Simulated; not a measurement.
## SrO: single-point calculation

SrO (2 atoms in the cell), computed with DFT PBE, scalar-relativistic, plane waves, PAW, no spin polarisation.

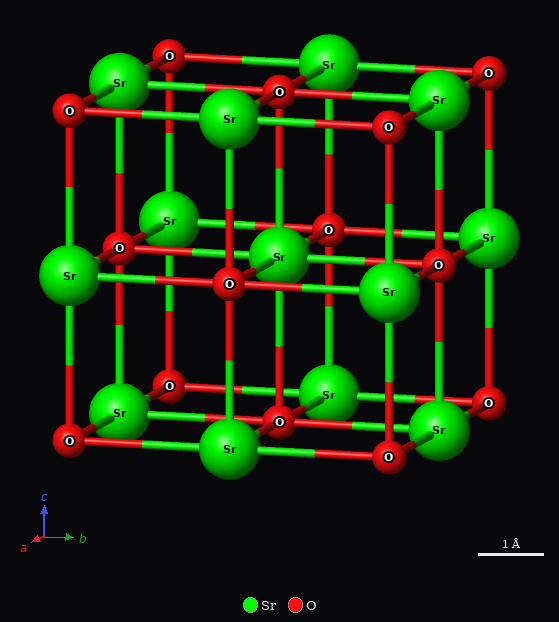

The structure (ball-and-stick view of the cell 4 times as large as that of the calculation, set on its symmetry axes, seen slightly off an axis).

Summary

- outcome: converged
- space group (tolerance 0.01 Å): Fm-3m (225)
- electrons treated: 16
- free energy: −4114.6241 eV
- Fermi energy: 9.502 eV
- gap on the k-point mesh: 3.32 eV
- pressure: 1.97 GPa
- largest force (length of the vector): under 0.001 eV/Å
- hardware: 8 threads of AMD EPYC 7571, 32 GiB of memory available, shared host
- wall time: 0.81 s (CPU time 3.8 s)
- peak memory: 0.37 GiB

Input
```yaml
crystal:
  lattice:
    - [0.0, 2.5783366668, 2.5783366668]
    - [2.5783366668, 0.0, 2.5783366668]
    - [2.5783366668, 2.5783366668, 0.0]
  atoms:
    - { symbol: Sr, position: [0.5, 0.5, 0.5] }
    - { symbol: O, position: [0.0, 0.0, 0.0] }
basis:
  ecutwfc: 420
  ecutrho_ratio: 4
kpoints:
  mp_grid: { grid: [12, 12, 12] }
hamiltonian:
  xc: pbe
scf:
  occupations: { method: gaussian, width: 0.05 }
output:
  forces: true
  stress: true
  eigenvalues: true
```

Run as:
```bash
dft run input.yaml --threads 8 --pin off --max-ram 15360MiB --backend cpu --events-out ev --progress --plain --runs-dir out
```

The program's output
```
Engine: dft, x86_64-unknown-linux-gnu
Pseudopotentials: kind: paw
Pseudopotential: Sr, paw, valence charge 10, recommended cutoff 420 eV (normal), Sr.paw
Pseudopotential: O, paw, valence charge 6, recommended cutoff 420 eV (normal), O.paw
Functional definition: PBE
  parameter kappa = 0.804
  parameter beta = 0.06672455060314922
  exchange = pbe_x(kappa = kappa, mu = beta*pi^2/3)
  correlation = pbe_c(beta = beta)
Crystal: 2 atoms, lattice volume = 34.281 Å³
Basis set: ecut = 420 eV, 645 PW (Γ), exchange–correlation on 50×50×50 points (8 copies of the dense FFT grid, shifted against one another)
Bands: 12, of which v1, the nominal top of the filled ones, is band 8 counted from 1 (7 counted from 0)
Symmetry: 48 space group operations
Space group: Fm-3m (ITA 225), of the structure as read, at distance tolerance 3.2e-5 Å
k-points: 72 of 1728
Non-local potential: Sr, projectors of the file, l = 0: 3, l = 1: 2, l = 2: 2
Non-local potential: O, projectors of the file, l = 0: 2, l = 1: 2, l = 2: 1
PAW form: soft (Blöchl's): semilocal exchange-correlation on the pseudo side does not see the compensation charge
PAW one-centre angular grid: Sr, 110 points (default); XC on 64 Gauss nodes
PAW one-centre angular grid: O, 110 points (default); XC on 64 Gauss nodes
Initial density: superposition of atomic densities (neutral atoms: chi_scale 0, normalization atom), corrected by the library's trained network
Initial wavefunctions: pseudopotential atomic-orbital guess
Functional: x = pbe(κ = 0.804, μ = 0.2195149727645171), c = pbe(β = 0.06672455060314922)
SCF iter   1: F=—  HF=-4114.623168 eV  |F-HF|=—  |Δ(HF+E_count)|=         —  Δρ=3.58e-4  dr2=5.66e-6  ethr=1.77e-3  ⟨swp⟩=8.3  Hψ=6848  notcnv=0
preconditioner: auto → none  [insulator: Δε(μ)=3.307 eV  Ē_g=16.158 eV  σ=0.050 eV  W_gap=1.00  n_scr=8 (ndim 8)  ℏωp=23.7 eV  f_vac=0.000  D(μ)=0.00/eV (n_scr^D=0)  ε∞_Penn≈3.2]
SCF iter   2: F=—  HF=-4114.624098 eV  |F-HF|=—  |Δ(HF+E_count)|=   9.30e-4  Δρ=4.22e-4  dr2=6.42e-5  ethr=3.54e-8  ⟨swp⟩=4.4  Hψ=3008  notcnv=0
SCF iter   3: F=—  HF=-4114.624128 eV  |F-HF|=—  |Δ(HF+E_count)|=   2.98e-5  Δρ=1.42e-4  dr2=4.20e-6  ethr=3.54e-8  ⟨swp⟩=2.3  Hψ=1395  notcnv=0
SCF iter   4: F=—  HF=-4114.624147 eV  |F-HF|=—  |Δ(HF+E_count)|=   1.96e-5  Δρ=7.11e-5  dr2=1.41e-6  ethr=2.63e-8  ⟨swp⟩=3.0  Hψ=1465  notcnv=0
SCF iter   5: F=—  HF=-4114.624148 eV  |F-HF|=—  |Δ(HF+E_count)|=   2.24e-7  Δρ=3.31e-5  dr2=3.53e-7  ethr=8.84e-9  ⟨swp⟩=1.2  Hψ=897  notcnv=0
SCF iter   6: F=-4114.624148 eV  HF=-4114.624148 eV  |F-HF|=5.52e-8  |Δ(HF+E_count)|=   1.81e-8  Δρ=1.30e-5  dr2=6.32e-8  ethr=6.25e-10  ⟨swp⟩=4.0  Hψ=3833  notcnv=0
SCF 1 converged in 6 iterations: F = -4114.624148 eV  dr2 = 6.32e-8
  greatest PAW one-centre occupation: 0.987 electrons in one spin orbital (limit 2), on the Sr atom at site 0 (counted from 0), in its partial waves of l = 0
SCF converged after 6 iterations
Free energy (F): -4114.624148 eV
Harris-Foulkes:  -4114.624148 eV  (|F-HF|=5.52e-8)
Internal energy: -4114.624148 eV  (E = F + TS)
E sigma→0 (E₀):  -4114.624148 eV
Fermi energy:    9.502456 eV
--- Per-component energies (eV) ---
  E_band       = -59.568776
  E_kinetic    = 422.953641
  E_local      = -868.072585  (includes V_loc(G=0)·N_el)
  E_nonlocal   = 250.155089
  E_hartree    = 235.226976
  E_xc         = -249.376270
  E_vxc        = -259.168618  (∫ρ·V_xc dr)
  E_paw        = -2852.335879  (= ΣΔE_a)
  E_vpaw       = -75.888996  (= ΣTr[D̂ρ^β])
  E_aug_tail   = 0.002404  (compensation charges beyond the density's cutoff)
  E_ewald      = -1053.177523
  E_smearing   = -0.000000  (= −TS)
  E_closure    = 0.000000  (closes the sum)
  Σ components = -4114.624148   (vs F -4114.624148, Δ=0.00e0)
--- Forces (eV/Å), atoms counted from 1 ---
  atom   1  Sr    -0.00000000     0.00000000    -0.00000000
  atom   2  O     -0.00000000     0.00000000    -0.00000000
  max |Σ_I F_I| component: 4.01e-30 eV/Å
--- Stress (GPa, compression-positive) ---
        1.974267       0.000000       0.000000
        0.000000       1.974267      -0.000000
        0.000000       0.000000       1.974267
  P = ⅓ Tr σ = 1.9743 GPa (19.743 kbar)
--- Band table (eV; the first three rows and the last of 72) ---
  k-point 0: bands = ["-24.4930", "-7.2083", "-6.1407", "-6.1407", "-6.1407", "7.8439", "7.8439", "7.8439", "11.7902", "14.0850", "14.0850", "14.0850"]
  k-point 1: bands = ["-24.4842", "-7.3918", "-6.1462", "-6.1462", "-5.9793", "7.6268", "7.7557", "7.7557", "12.1182", "13.9982", "14.2195", "14.2195"]
  k-point 2: bands = ["-24.4601", "-7.7557", "-6.1611", "-6.1611", "-5.6759", "7.1345", "7.5289", "7.5289", "12.9340", "13.8691", "14.6078", "14.6078"]
  k-point 71: bands = ["-24.3191", "-7.8650", "-6.7969", "-6.7969", "-5.5756", "6.7488", "7.4207", "7.4207", "13.8654", "13.8654", "16.4454", "18.9403"]
```
